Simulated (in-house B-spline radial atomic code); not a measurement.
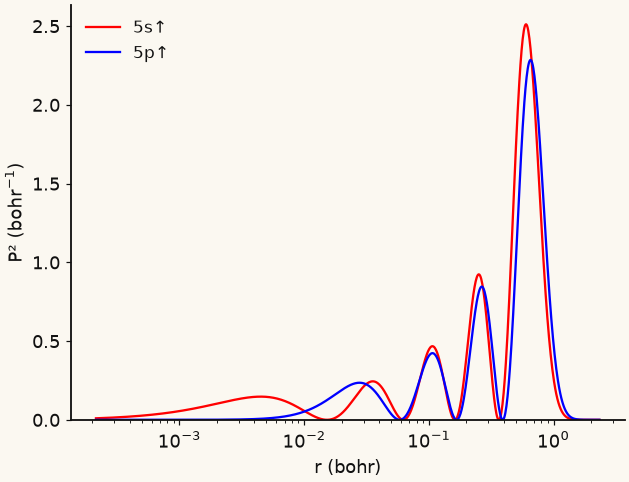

System: Np²⁷⁺ (Z = 93, 66 electrons), configuration [Kr] 4d10 4f14 5s2 5p4 (high spin). Method: scalar-relativistic (spin-free one-electron X2C) LDA (Slater, VWN5), spin-polarised, spherical fractional occupations, Fermi nucleus, basis-set limit; computed with an in-house B-spline radial code. Radial functions and radii carry no picture-change correction.

The plot shows the radial probability densities P² of 5s up and 5p up.

Question: Describe it and give its main numbers.

Answer: 5s up: outer maximum at 0.602 bohr, ⟨r⟩ = 0.613 bohr, 4 nodes, eigenvalue −958.4 eV; 5p up: outer maximum at 0.654 bohr, ⟨r⟩ = 0.665 bohr, 3 nodes, eigenvalue −838.3 eV.

Timing: the run behind this needed 0.57 s of wall time on one thread (processor not recorded).
